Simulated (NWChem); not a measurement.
**Property calculation, with input and output: C₃H₅NO (part 1 of 2)**

The run: property calculation of C₃H₅NO. Method and program: M06-2X/def2-TZVP, RKS (NWChem 7.3.0).

The geometry comes from this level: PBE0-D4/def2-TZVP.

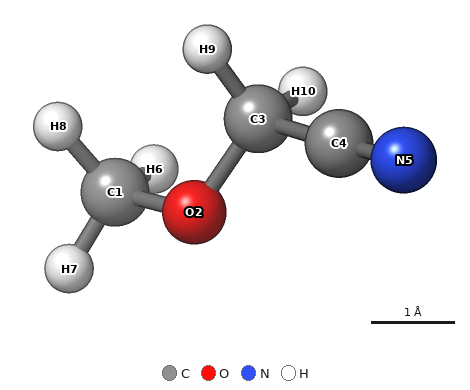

*The structure as given in the input (ball-and-stick view, seen at a tilt; atoms are numbered from 1 in the order of the input).*

Bond lengths as drawn: C–C 1.46 Å, C–H 1.09 to 1.10 Å, C–N 1.15 Å and C–O 1.40 to 1.41 Å.

## Input
```
start input
title "C3H5NO"
memory stack 880 mb heap 220 mb global 1100 mb

geometry units angstroms noautosym nocenter noautoz
 C        0.002500      -0.162100      -1.509400
 O        0.669600      -0.111300      -0.272700
 C       -0.217300       0.116000       0.780100
 C        0.518300       0.160200       2.039200
 N        1.066300       0.200800       3.047400
 H       -0.510800       0.783800      -1.727000
 H        0.758500      -0.341100      -2.272200
 H       -0.733400      -0.976600      -1.534700
 H       -0.975100      -0.679200       0.851800
 H       -0.753400       1.070000       0.660800
end

basis spherical bse
 * library def2-TZVP
end

dft
 xc m06-2x
 mult 1
 grid medium
 convergence energy 1e-08
 maxiter 100
 mulliken
 noprint "final vectors analysis"
end

property
 dipole
 quadrupole
 mulliken
end

task dft property
```

Run on 1 thread of Intel Xeon (Granite Rapids), 64 GiB of memory available, shared host.

Run as:
```bash
nwchem input.nw > input.out
```

## Log
```
Northwest Computational Chemistry Package (NWChem) 7.3.0
             --------------------------------------------------------

           Job information
           ---------------

    nwchem branch   = 7.3.0
    use scalapack   = T
    input           = input.nw
    prefix          = input.
    data base       = ./input.db
    status          = startup
    nproc           =        1

           Memory information
           ------------------

    heap     =     28835840 doubles =      220.0 Mbytes
    stack    =    115343357 doubles =      880.0 Mbytes
    global   =    144179200 doubles =     1100.0 Mbytes (distinct from heap & stack)
    total    =    288358397 doubles =     2200.0 Mbytes
    verify   = yes
    hardfail = no

           Directory information
           ---------------------

  0 permanent = .
  0 scratch   = .

                                NWChem Input Module
                                -------------------

                                      C3H5NO
                                      ------

 Scaling coordinates for geometry "geometry" by  1.889725989
 (inverse scale =  0.529177249)

                             Geometry "geometry" -> ""
                             -------------------------

 Output coordinates in angstroms (scale by  1.889725989 to convert to a.u.)

  No.       Tag          Charge          X              Y              Z
 ---- ---------------- ---------- -------------- -------------- --------------
    1 C                    6.0000     0.00250000    -0.16210000    -1.50940000
    2 O                    8.0000     0.66960000    -0.11130000    -0.27270000
    3 C                    6.0000    -0.21730000     0.11600000     0.78010000
    4 C                    6.0000     0.51830000     0.16020000     2.03920000
    5 N                    7.0000     1.06630000     0.20080000     3.04740000
    6 H                    1.0000    -0.51080000     0.78380000    -1.72700000
    7 H                    1.0000     0.75850000    -0.34110000    -2.27220000
    8 H                    1.0000    -0.73340000    -0.97660000    -1.53470000
    9 H                    1.0000    -0.97510000    -0.67920000     0.85180000
   10 H                    1.0000    -0.75340000     1.07000000     0.66080000

      Atomic Mass
      -----------

      C                 12.000000
      O                 15.994910
      N                 14.003070
      H                  1.007825

 Effective nuclear repulsion energy (a.u.)     157.9400584067

            Nuclear Dipole moment (a.u.)
            ----------------------------
        X                 Y               Z
 ---------------- ---------------- ----------------
    23.4849476683     1.9968734521    43.4415879433

            XYZ format geometry
            -------------------
    10
 geometry
 C                     0.00250000    -0.16210000    -1.50940000
 O                     0.66960000    -0.11130000    -0.27270000
 C                    -0.21730000     0.11600000     0.78010000
 C                     0.51830000     0.16020000     2.03920000
 N                     1.06630000     0.20080000     3.04740000
 H                    -0.51080000     0.78380000    -1.72700000
 H                     0.75850000    -0.34110000    -2.27220000
 H                    -0.73340000    -0.97660000    -1.53470000
 H                    -0.97510000    -0.67920000     0.85180000
 H                    -0.75340000     1.07000000     0.66080000

 ==============================================================================
                                internuclear distances
 ------------------------------------------------------------------------------
       center one      |      center two      | atomic units |  angstroms
 ------------------------------------------------------------------------------
    2 O                |   1 C                |     2.65709  |     1.40607
    3 C                |   2 O                |     2.63659  |     1.39522
    4 C                |   3 C                |     2.75692  |     1.45890
    5 N                |   4 C                |     2.16983  |     1.14822
    6 H                |   1 C                |     2.07488  |     1.09798
    7 H                |   1 C                |     2.05749  |     1.08878
    8 H                |   1 C                |     2.07491  |     1.09800
    9 H                |   3 C                |     2.08020  |     1.10079
   10 H                |   3 C                |     2.08020  |     1.10080
 ------------------------------------------------------------------------------
                         number of included internuclear distances:          9
 ==============================================================================

 ==============================================================================
                                 internuclear angles
 ------------------------------------------------------------------------------
        center 1       |       center 2       |       center 3       |  degrees
 ------------------------------------------------------------------------------
    2 O                |   1 C                |   6 H                |   111.41
    2 O                |   1 C                |   7 H                |   107.02
    2 O                |   1 C                |   8 H                |   111.41
    6 H                |   1 C                |   7 H                |   109.11
    6 H                |   1 C                |   8 H                |   108.73
    7 H                |   1 C                |   8 H                |   109.10
    1 C                |   2 O                |   3 C                |   111.59
    2 O                |   3 C                |   4 C                |   109.61
    2 O                |   3 C                |   9 H                |   111.66
    2 O                |   3 C                |  10 H                |   111.65
    4 C                |   3 C                |   9 H                |   108.23
    4 C                |   3 C                |  10 H                |   108.23
    9 H                |   3 C                |  10 H                |   107.33
    3 C                |   4 C                |   5 N                |   178.21
 ------------------------------------------------------------------------------
                            number of included internuclear angles:         14
 ==============================================================================

 Summary of "ao basis" -> "" (spherical)
 ------------------------------------------------------------------------------
       Tag                 Description            Shells   Functions and Types
 ---------------- ------------------------------  ------  ---------------------
 *                         def2-TZVP                  on all atoms

                              NWChem Property Module
                              ----------------------

                                      C3H5NO

  itol2e modified to match energy
  convergence criterion.

                                 NWChem DFT Module
                                 -----------------

                                      C3H5NO

                      Basis "ao basis" -> "ao basis" (spherical)
                      -----
  [basis functions not shown]

 Summary of "ao basis" -> "ao basis" (spherical)
 ------------------------------------------------------------------------------
       Tag                 Description            Shells   Functions and Types
 ---------------- ------------------------------  ------  ---------------------
 C                         def2-TZVP                11       31   5s3p2d1f
 O                         def2-TZVP                11       31   5s3p2d1f
 N                         def2-TZVP                11       31   5s3p2d1f
 H                         def2-TZVP                 4        6   3s1p

 Summary of "ao basis" -> "ao basis" (spherical)
 ------------------------------------------------------------------------------
       Tag                 Description            Shells   Functions and Types
 ---------------- ------------------------------  ------  ---------------------
 C                         def2-TZVP                11       31   5s3p2d1f
 O                         def2-TZVP                11       31   5s3p2d1f
 N                         def2-TZVP                11       31   5s3p2d1f
 H                         def2-TZVP                 4        6   3s1p

  Caching 1-el integrals

            General Information
            -------------------
          SCF calculation type: DFT
          Wavefunction type:  closed shell.
          No. of atoms     :    10
          No. of electrons :    38
           Alpha electrons :    19
            Beta electrons :    19
          Charge           :     0
          Spin multiplicity:     1
          Use of symmetry is: off; symmetry adaption is: off
          Maximum number of iterations: 100
          AO basis - number of functions:   185
                     number of shells:    75
          Convergence on energy requested:  1.00D-08
          Convergence on density requested:  1.00D-05
          Convergence on gradient requested:  5.00D-04

              XC Information
              --------------
                       M06-2X Method XC Functional
                     Hartree-Fock (Exact) Exchange  0.540
                        M06-2X Exchange Functional  1.000
                      M06-2X Correlation Potential  1.000

             Grid Information
             ----------------
          Grid used for XC integration:  fine
          Radial quadrature: Mura-Knowles
          Angular quadrature: Lebedev.
          Tag              B.-S. Rad. Rad. Pts. Rad. Cut. Ang. Pts.
          ---              ---------- --------- --------- ---------
          C                   0.70       70          12.0       590
          O                   0.60       70          10.0       590
          N                   0.65       70          13.0       590
          H                   0.35       60          13.0       590
          Grid pruning is: on
          Number of quadrature shells:   650
          Spatial weights used:  Erf1

          Convergence Information
          -----------------------
          Convergence aids based upon iterative change in
          total energy or number of iterations.
          Levelshifting, if invoked, occurs when the
          HOMO/LUMO gap drops below (HL_TOL):  1.00D-02
          DIIS, if invoked, will attempt to extrapolate
          using up to (NFOCK): 10 stored Fock matrices.

                    Damping( 0%)  Levelshifting(0.5)       DIIS
                  --------------- ------------------- ---------------
          dE  on:    start            ASAP                start
          dE off:    2 iters        100 iters           100 iters

      Screening Tolerance Information
      -------------------------------
          Density screening/tol_rho:  1.00D-11
          AO Gaussian exp screening on grid/accAOfunc:  18
          CD Gaussian exp screening on grid/accCDfunc:  20
          XC Gaussian exp screening on grid/accXCfunc:  20
          Schwarz screening/accCoul:  1.00D-09

      Superposition of Atomic Density Guess
      -------------------------------------

 Sum of atomic energies:        -244.60888967

      Non-variational initial energy
      ------------------------------

 Total energy =    -247.212978
 1-e energy   =    -643.562407
 2-e energy   =     238.409371
 HOMO         =      -0.344685
 LUMO         =       0.006875

   Time after variat. SCF:      0.9
```

The NWChem run behind this (10 atoms in its input) needed 57 s of wall time on one thread of Intel Xeon 6975P-C (Granite Rapids). The machine was shared with other jobs.
